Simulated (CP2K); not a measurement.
# Near-edge X-ray absorption of 3-methoxypyridine by TDDFT, part 2 of 2

Wanted: line positions and strengths at the C K edge of 3-methoxypyridine.

CP2K 2026.2; core excitations of 3-methoxypyridine by linear-response TDDFT with core-valence separation.

So far. Step 2 (Relaxing the start structure): The optimisation converged. Bond lengths (Å): C1–O2 1.434, O2–C3 1.370, C3–C4 1.399, C3–C8 1.409, C4–C5 1.399, C5–C6 1.393, C6–N7 1.349, N7–C8 1.334, C–H 1.088 to 1.102.

## 4. GW2X correction, C K edge

Level of this step: core excitations by linear-response TDDFT with core-valence separation, all-electron GAPW, PBEh(45%), GW2X correction of the core level (CP2K).

Changed: GW2X switched on. The orbitals of the earlier run with this functional and basis are copied in, so most of the SCF is skipped.

The input, run.inp:

```
&GLOBAL
  PROJECT mol
  RUN_TYPE ENERGY
  PRINT_LEVEL LOW
  PREFERRED_DIAG_LIBRARY SCALAPACK
&END GLOBAL
&FORCE_EVAL
  &DFT
    BASIS_SET_FILE_NAME EMSL_BASIS_SETS
    POTENTIAL_FILE_NAME POTENTIAL
    AUTO_BASIS RI_XAS MEDIUM
    CHARGE 0
    &MGRID
      CUTOFF 300
      REL_CUTOFF 50
      NGRIDS 5
    &END MGRID
    &QS
      METHOD GAPW
    &END QS
    &POISSON
      PERIODIC NONE
      PSOLVER WAVELET
    &END POISSON
    &SCF
      SCF_GUESS RESTART
      EPS_SCF 1.0E-07
      MAX_SCF 60
    &END SCF
    &XC
      &XC_FUNCTIONAL
        &HYB_GGA_XC_PBEH
          _BETA 0.45
        &END HYB_GGA_XC_PBEH
      &END XC_FUNCTIONAL
      &HF
        FRACTION 0.45
        &MEMORY
          MAX_MEMORY 4800
        &END MEMORY
      &END HF
    &END XC
    &XAS_TDP
      &DONOR_STATES
        DEFINE_EXCITED BY_INDEX
        ATOM_LIST 1 3 4 5 6 8
        STATE_TYPES 1s 1s 1s 1s 1s 1s
        N_SEARCH 8
        LOCALIZE
      &END DONOR_STATES
      TAMM_DANCOFF T
      N_EXCITED 30
      GRID C 150 200
      &KERNEL
        RI_REGION 3
        &XC_FUNCTIONAL
          &HYB_GGA_XC_PBEH
            _BETA 0.45
          &END HYB_GGA_XC_PBEH
        &END XC_FUNCTIONAL
        &EXACT_EXCHANGE
          FRACTION 0.45
        &END EXACT_EXCHANGE
      &END KERNEL
      &GW2X
      &END GW2X
    &END XAS_TDP
    &LOCALIZE
    &END LOCALIZE
  &END DFT
  &SUBSYS
    &CELL
      ABC 16 16 16
      PERIODIC NONE
    &END CELL
    &TOPOLOGY
      &CENTER_COORDINATES
      &END CENTER_COORDINATES
    &END TOPOLOGY
    &COORD
      C    -2.464612   -0.548433   -0.080769
      O    -1.649163    0.628200   -0.170940
      C    -0.293255    0.458397   -0.073335
      C     0.365260   -0.762914    0.102507
      C     1.761753   -0.746211    0.187000
      C     2.437547    0.468585    0.095098
      N     1.807570    1.649545   -0.076668
      C     0.476077    1.635315   -0.159085
      H    -2.236619   -1.254297   -0.895079
      H    -2.332887   -1.050841    0.890183
      H    -3.498515   -0.201188   -0.175644
      H    -0.180232   -1.701760    0.173355
      H     2.314875   -1.675450    0.322562
      H     3.526594    0.509394    0.160297
      H    -0.034392    2.591658   -0.299481
    &END COORD
    &KIND C
      BASIS_SET aug-cc-pVDZ
      POTENTIAL ALL
    &END KIND
    &KIND O
      BASIS_SET aug-cc-pVDZ
      POTENTIAL ALL
    &END KIND
    &KIND N
      BASIS_SET aug-cc-pVDZ
      POTENTIAL ALL
    &END KIND
    &KIND H
      BASIS_SET aug-cc-pVDZ
      POTENTIAL ALL
    &END KIND
  &END SUBSYS
&END FORCE_EVAL
```

Launch:

```sh
$ OMP_NUM_THREADS=2 cp2k.psmp -i run.inp -o run.out
```

Numbers of over 12 decimals in the logs are rounded to 6 here.

Log:

```text
 [... SCF ...]
 Total energy:                                              -362.456065
 [...]
  # Start of calculations for donor state of type 1s for atom   5 of kind C
    The following localized MO(s) have been associated with the donor state(s)
    based on the overlap with the components of a minimal STO basis:
                                             Spin   MO index     overlap(sum)
                                                1          8          0.97809
    The next best overlap for spin 1 is 0.00000 for MO with index    1
    Mulliken population analysis retricted to the associated MO(s) yields:
                                                  Spin  MO index     charge
                                                     1         8      0.976
    - GW2X correction for donor MO with spin  1 and MO index    8:
                             iteration                convergence (eV)
                                     1                       11.122787
                                     2                        2.158611
                                     3                        0.030998
                                     4                        0.000006
      Final GW2X shift for this donor MO (eV):   5.793137
    Calculations done:
    First singlet XAS excitation energy (eV):                287.207188
    Ionization potentials for XPS (GW2X):                    292.185352
  # Start of calculations for donor state of type 1s for atom   8 of kind C
    The following localized MO(s) have been associated with the donor state(s)
    based on the overlap with the components of a minimal STO basis:
                                             Spin   MO index     overlap(sum)
                                                1          5          0.98343
    The next best overlap for spin 1 is 0.00000 for MO with index    1
    Mulliken population analysis retricted to the associated MO(s) yields:
                                                  Spin  MO index     charge
                                                     1         5      0.982
    - GW2X correction for donor MO with spin  1 and MO index    5:
                             iteration                convergence (eV)
[...]
Final GW2X shift for this donor MO (eV):   5.700501
    Calculations done:
    First singlet XAS excitation energy (eV):                287.350785
    Ionization potentials for XPS (GW2X):                    292.577555
  # Computing the RI 3-center Exchange integrals for batch    2(/   3) of 2 atoms of kind: C
  # Start of calculations for donor state of type 1s for atom   4 of kind C
    The following localized MO(s) have been associated with the donor state(s)
    based on the overlap with the components of a minimal STO basis:
                                             Spin   MO index     overlap(sum)
[...]
The following localized MO(s) have been associated with the donor state(s)
    based on the overlap with the components of a minimal STO basis:
                                             Spin   MO index     overlap(sum)
[...]
The next best overlap for spin 1 is 0.00000 for MO with index    1
    Mulliken population analysis retricted to the associated MO(s) yields:
                                                  Spin  MO index     charge
[...]
- GW2X correction for donor MO with spin  1 and MO index    6:
                             iteration                convergence (eV)
[...]
Final GW2X shift for this donor MO (eV):   5.709046
    Calculations done:
    First singlet XAS excitation energy (eV):                287.642997
    Ionization potentials for XPS (GW2X):                    292.482240
  # Computing the RI 3-center Exchange integrals for batch    3(/   3) of 2 atoms of kind: C
  # Start of calculations for donor state of type 1s for atom   1 of kind C
    The following localized MO(s) have been associated with the donor state(s)
    based on the overlap with the components of a minimal STO basis:
                                             Spin   MO index     overlap(sum)
[...]
The next best overlap for spin 1 is 0.00000 for MO with index    1
    Mulliken population analysis retricted to the associated MO(s) yields:
                                                  Spin  MO index     charge
[...]
- GW2X correction for donor MO with spin  1 and MO index    4:
                             iteration                convergence (eV)
[...]
Final GW2X shift for this donor MO (eV):   6.586946
    Calculations done:
    First singlet XAS excitation energy (eV):                291.702008
    Ionization potentials for XPS (GW2X):                    294.217263
  # Start of calculations for donor state of type 1s for atom   3 of kind C
    The following localized MO(s) have been associated with the donor state(s)
    based on the overlap with the components of a minimal STO basis:
                                             Spin   MO index     overlap(sum)
                                                1          3          0.98299
    The next best overlap for spin 1 is 0.00000 for MO with index    1
    Mulliken population analysis retricted to the associated MO(s) yields:
                                                  Spin  MO index     charge
                                                     1         3      0.982
    - GW2X correction for donor MO with spin  1 and MO index    3:
                             iteration                convergence (eV)
[...]
3                        0.030478
                                     4                        0.000005
      Final GW2X shift for this donor MO (eV):   5.569266
    Calculations done:
    First singlet XAS excitation energy (eV):                288.729436
    Ionization potentials for XPS (GW2X):                    293.549445
  !===========================================================================!
  !     End of TDDFPT driven X-rays absorption spectroscopy calculations      !
  !===========================================================================!
 ENERGY| Total FORCE_EVAL ( QS ) energy [hartree]           -360.595985
```

Wall time 75 s (2 threads of Arm Neoverse V1, shared host); peak memory 4.3 GiB.

The closing ENERGY line (-360.596 Ha) differs from the SCF total energy (-362.456 Ha); it is printed after the GW2X step and isn't used here.

Against PBEh(45%) in aug-cc-pVDZ, the leading lines move by +6.58 eV (C1, to 291.70), +5.57 eV (C3, to 288.73), +5.69 eV (C4, to 287.17), +5.80 eV (C5, to 287.21), +5.71 eV (C6, to 287.64) and +5.70 eV (C8, to 287.35).

```tsv
atom	GW2X shift (eV)	core ionisation energy (eV)	leading line (eV)	term value (eV)
C1	6.59	294.22	291.70	2.52
C3	5.57	293.55	288.73	4.82
C4	5.69	292.28	287.17	5.11
C5	5.79	292.19	287.21	4.98
C6	5.71	292.48	287.64	4.84
C8	5.70	292.58	287.35	5.23
```

## 5. Another basis, C K edge

Changed: basis from aug-cc-pVDZ to 6-311G**.

The input, run.inp:

```
&GLOBAL
  PROJECT mol
  RUN_TYPE ENERGY
  PRINT_LEVEL LOW
  PREFERRED_DIAG_LIBRARY SCALAPACK
&END GLOBAL
&FORCE_EVAL
  &DFT
    BASIS_SET_FILE_NAME EMSL_BASIS_SETS
    POTENTIAL_FILE_NAME POTENTIAL
    AUTO_BASIS RI_XAS MEDIUM
    CHARGE 0
    &MGRID
      CUTOFF 300
      REL_CUTOFF 50
      NGRIDS 5
    &END MGRID
    &QS
      METHOD GAPW
    &END QS
    &POISSON
      PERIODIC NONE
      PSOLVER WAVELET
    &END POISSON
    &SCF
      SCF_GUESS ATOMIC
      EPS_SCF 1.0E-07
      MAX_SCF 60
    &END SCF
    &XC
      &XC_FUNCTIONAL
        &HYB_GGA_XC_PBEH
          _BETA 0.45
        &END HYB_GGA_XC_PBEH
      &END XC_FUNCTIONAL
      &HF
        FRACTION 0.45
        &MEMORY
          MAX_MEMORY 4800
        &END MEMORY
      &END HF
    &END XC
    &XAS_TDP
      &DONOR_STATES
        DEFINE_EXCITED BY_INDEX
        ATOM_LIST 1 3 4 5 6 8
        STATE_TYPES 1s 1s 1s 1s 1s 1s
        N_SEARCH 8
        LOCALIZE
      &END DONOR_STATES
      TAMM_DANCOFF T
      N_EXCITED 30
      GRID C 150 200
      &KERNEL
        RI_REGION 3
        &XC_FUNCTIONAL
          &HYB_GGA_XC_PBEH
            _BETA 0.45
          &END HYB_GGA_XC_PBEH
        &END XC_FUNCTIONAL
        &EXACT_EXCHANGE
          FRACTION 0.45
        &END EXACT_EXCHANGE
      &END KERNEL
    &END XAS_TDP
    &LOCALIZE
    &END LOCALIZE
  &END DFT
  &SUBSYS
    &CELL
      ABC 16 16 16
      PERIODIC NONE
    &END CELL
    &TOPOLOGY
      &CENTER_COORDINATES
      &END CENTER_COORDINATES
    &END TOPOLOGY
    &COORD
      C    -2.464612   -0.548433   -0.080769
      O    -1.649163    0.628200   -0.170940
      C    -0.293255    0.458397   -0.073335
      C     0.365260   -0.762914    0.102507
      C     1.761753   -0.746211    0.187000
      C     2.437547    0.468585    0.095098
      N     1.807570    1.649545   -0.076668
      C     0.476077    1.635315   -0.159085
      H    -2.236619   -1.254297   -0.895079
      H    -2.332887   -1.050841    0.890183
      H    -3.498515   -0.201188   -0.175644
      H    -0.180232   -1.701760    0.173355
      H     2.314875   -1.675450    0.322562
      H     3.526594    0.509394    0.160297
      H    -0.034392    2.591658   -0.299481
    &END COORD
    &KIND C
      BASIS_SET 6-311G**
      POTENTIAL ALL
    &END KIND
    &KIND O
      BASIS_SET 6-311G**
      POTENTIAL ALL
    &END KIND
    &KIND N
      BASIS_SET 6-311G**
      POTENTIAL ALL
    &END KIND
    &KIND H
      BASIS_SET 6-311G**
      POTENTIAL ALL
    &END KIND
  &END SUBSYS
&END FORCE_EVAL
```

Log:

```text
 [... SCF ...]
 Total energy:                                              -362.489892
 [...]
  # Start of calculations for donor state of type 1s for atom   5 of kind C
    The following localized MO(s) have been associated with the donor state(s)
    based on the overlap with the components of a minimal STO basis:
                                             Spin   MO index     overlap(sum)
                                                1          8          0.99911
[...]
Mulliken population analysis retricted to the associated MO(s) yields:
                                                  Spin  MO index     charge
                                                     1         3      1.000
    Calculations done:
    First singlet XAS excitation energy (eV):                282.946473
  !===========================================================================!
  !     End of TDDFPT driven X-rays absorption spectroscopy calculations      !
  !===========================================================================!
 ENERGY| Total FORCE_EVAL ( QS ) energy [hartree]           -362.489892
```

Wall time 89 s (2 threads); peak memory 2.6 GiB; 2.6 min of CPU time.

Against PBEh(45%) in aug-cc-pVDZ, the leading lines move by -0.02 eV (C1, to 285.10), -0.21 eV (C3, to 282.95), -0.24 eV (C4, to 281.24), -0.24 eV (C5, to 281.17), -0.26 eV (C6, to 281.67) and -0.24 eV (C8, to 281.41); the strength of C1's goes from 0.0382 to 0.0528. The next line of C1 over the strength cut lies 0.40 eV higher, against 0.26.

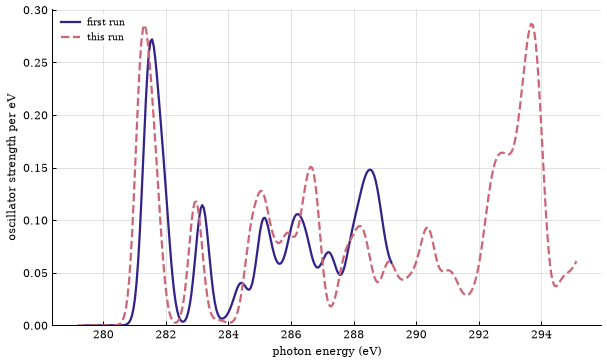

This run beside the first.

## 6. Full TDDFT, C K edge

Changed: the Tamm–Dancoff approximation dropped. The orbitals of the earlier run with this functional and basis are copied in, so most of the SCF is skipped.

The input, run.inp:

```
&GLOBAL
  PROJECT mol
  RUN_TYPE ENERGY
  PRINT_LEVEL LOW
  PREFERRED_DIAG_LIBRARY SCALAPACK
&END GLOBAL
&FORCE_EVAL
  &DFT
    BASIS_SET_FILE_NAME EMSL_BASIS_SETS
    POTENTIAL_FILE_NAME POTENTIAL
    AUTO_BASIS RI_XAS MEDIUM
    CHARGE 0
    &MGRID
      CUTOFF 300
      REL_CUTOFF 50
      NGRIDS 5
    &END MGRID
    &QS
      METHOD GAPW
    &END QS
    &POISSON
      PERIODIC NONE
      PSOLVER WAVELET
    &END POISSON
    &SCF
      SCF_GUESS RESTART
      EPS_SCF 1.0E-07
      MAX_SCF 60
    &END SCF
    &XC
      &XC_FUNCTIONAL
        &HYB_GGA_XC_PBEH
          _BETA 0.45
        &END HYB_GGA_XC_PBEH
      &END XC_FUNCTIONAL
      &HF
        FRACTION 0.45
        &MEMORY
          MAX_MEMORY 4800
        &END MEMORY
      &END HF
    &END XC
    &XAS_TDP
      &DONOR_STATES
        DEFINE_EXCITED BY_INDEX
        ATOM_LIST 1 3 4 5 6 8
        STATE_TYPES 1s 1s 1s 1s 1s 1s
        N_SEARCH 8
        LOCALIZE
      &END DONOR_STATES
      TAMM_DANCOFF F
      N_EXCITED 30
      GRID C 150 200
      &KERNEL
        RI_REGION 3
        &XC_FUNCTIONAL
          &HYB_GGA_XC_PBEH
            _BETA 0.45
          &END HYB_GGA_XC_PBEH
        &END XC_FUNCTIONAL
        &EXACT_EXCHANGE
          FRACTION 0.45
        &END EXACT_EXCHANGE
      &END KERNEL
    &END XAS_TDP
    &LOCALIZE
    &END LOCALIZE
  &END DFT
  &SUBSYS
    &CELL
      ABC 16 16 16
      PERIODIC NONE
    &END CELL
    &TOPOLOGY
      &CENTER_COORDINATES
      &END CENTER_COORDINATES
    &END TOPOLOGY
    &COORD
      C    -2.464612   -0.548433   -0.080769
      O    -1.649163    0.628200   -0.170940
      C    -0.293255    0.458397   -0.073335
      C     0.365260   -0.762914    0.102507
      C     1.761753   -0.746211    0.187000
      C     2.437547    0.468585    0.095098
      N     1.807570    1.649545   -0.076668
      C     0.476077    1.635315   -0.159085
      H    -2.236619   -1.254297   -0.895079
      H    -2.332887   -1.050841    0.890183
      H    -3.498515   -0.201188   -0.175644
      H    -0.180232   -1.701760    0.173355
      H     2.314875   -1.675450    0.322562
      H     3.526594    0.509394    0.160297
      H    -0.034392    2.591658   -0.299481
    &END COORD
    &KIND C
      BASIS_SET aug-cc-pVDZ
      POTENTIAL ALL
    &END KIND
    &KIND O
      BASIS_SET aug-cc-pVDZ
      POTENTIAL ALL
    &END KIND
    &KIND N
      BASIS_SET aug-cc-pVDZ
      POTENTIAL ALL
    &END KIND
    &KIND H
      BASIS_SET aug-cc-pVDZ
      POTENTIAL ALL
    &END KIND
  &END SUBSYS
&END FORCE_EVAL
```

Log:

```text
 [... SCF ...]
 Total energy:                                              -362.456065
 [...]
  # Start of calculations for donor state of type 1s for atom   5 of kind C
    The following localized MO(s) have been associated with the donor state(s)
    based on the overlap with the components of a minimal STO basis:
                                             Spin   MO index     overlap(sum)
                                                1          8          0.97809
[...]
Mulliken population analysis retricted to the associated MO(s) yields:
                                                  Spin  MO index     charge
                                                     1         3      0.982
    Calculations done:
    First singlet XAS excitation energy (eV):                283.159210
  !===========================================================================!
  !     End of TDDFPT driven X-rays absorption spectroscopy calculations      !
  !===========================================================================!
 ENERGY| Total FORCE_EVAL ( QS ) energy [hartree]           -362.456065
```

Run time: 70 s. Hardware: 2 threads; peak memory 4 GiB; 2.1 min of CPU time.

Against PBEh(45%) in aug-cc-pVDZ, the leading lines move by -0.01 eV (C1, to 285.11), 0.00 eV (C3, to 283.16), 0.00 eV (C4, to 281.48), 0.00 eV (C5, to 281.41), 0.00 eV (C6, to 281.93) and 0.00 eV (C8, to 281.65).

## 7. The C K edge level by level

```tsv
level	exact exchange (%)	C1 (eV)	C3 (eV)	C4 (eV)	C5 (eV)	C6 (eV)	C8 (eV)
PBEh(45%)	45	285.12	283.16	281.48	281.41	281.93	281.65
PBEh(45%) + GW2X	45	291.70	288.73	287.17	287.21	287.64	287.35
```

Leading lines.

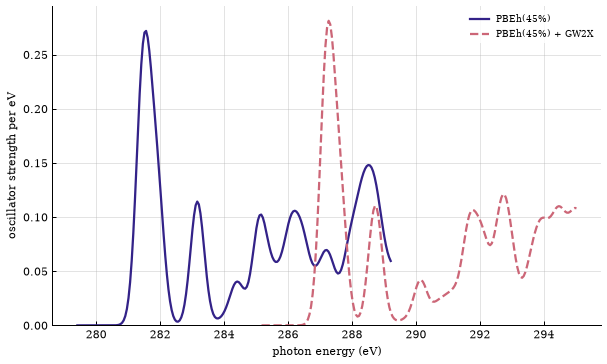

The spectrum at each level.

## 8. Outcome

| Property | Result |
| --- | --- |
| C 1s ionisation energy, PBEh(45%) + GW2X | C1 294.22, C3 293.55, C4 292.28, C5 292.19, C6 292.48 and C8 292.58 eV |
| C K edge, leading lines, PBEh(45%) + GW2X | C1 291.70 eV, C3 288.73 eV, C4 287.17 eV, C5 287.21 eV, C6 287.64 eV and C8 287.35 eV |

What this shows: At PBEh(45%) + GW2X the leading lines run from C4 (bonded to 2 C and H) to C1 (bonded to O and 3 H) over 4.53 eV. Not shown: PBE at the C K edge, which gave a spurious low root or one that runs against the share of exact exchange. Lines are vertical, at one geometry, with no vibrational structure. GW2X ionisation energies and lines can be off by 1 to 2 eV either way, and a good line position may hide errors that cancel. These values hold no scalar relativity, about 0.1 eV for C 1s. Rydberg lines, and the discretised continuum above threshold, depend on the basis and the box.

[Banner, clock and machine lines of the logs are left out without a mark of their own.]

[Logs are printed without paths, hosts, clocks, repeated set-up lines and the standing remarks that a program may print on its own settings, such as how far it seeks lower states.]

[Hosts, paths, dates, database ids (printed as entryN), source tags and the programs' standing remarks are cut or masked in the printed files.]
